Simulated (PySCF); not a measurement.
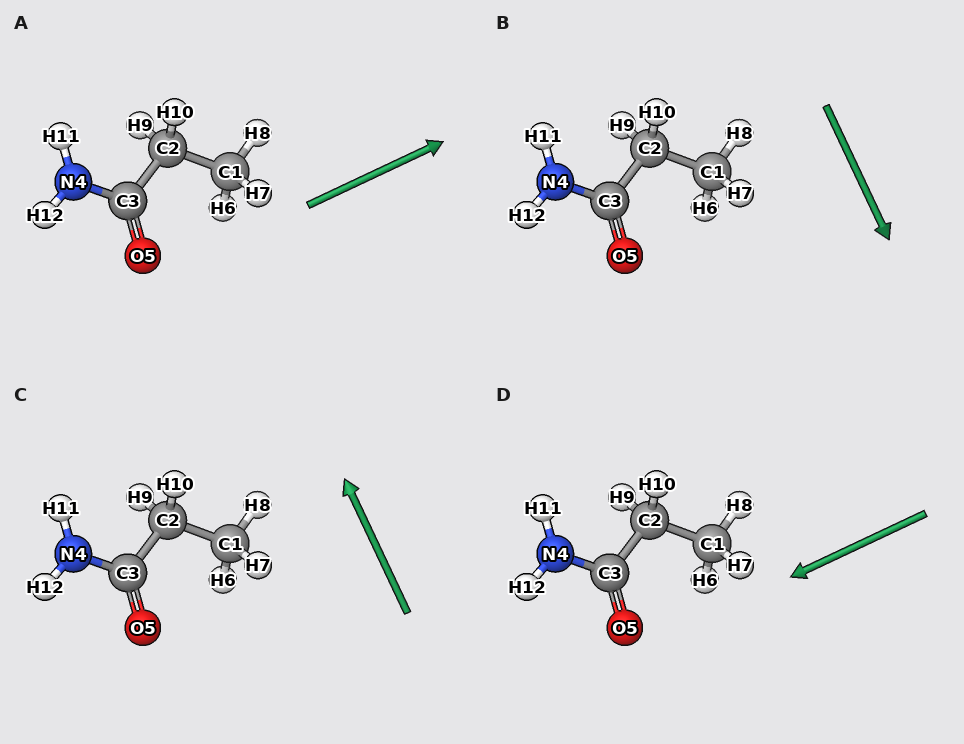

The same molecule four times, each with an arrow. Computed geometry: PBE0-D3(BJ)/def2-SVP optimisation. No frequency run is at hand to confirm it as a minimum. Properties computed with LC-wPBE/def2-SVPD, gas phase (PySCF 2.14.0).

Which arrow points along the dipole moment, from the negative to the positive end?

C. The dipole moment is 3.87 D; it points from the side of O5, H6 to the side of H11 (the outermost atoms at the two ends).

Cost: the TDDFT LC-wPBE/def2-SVPD run behind this (12 atoms in its input) took 86 s of wall time on one thread of Arm Neoverse V1, with a peak memory of 0.6 GiB. The host was shared with other jobs.
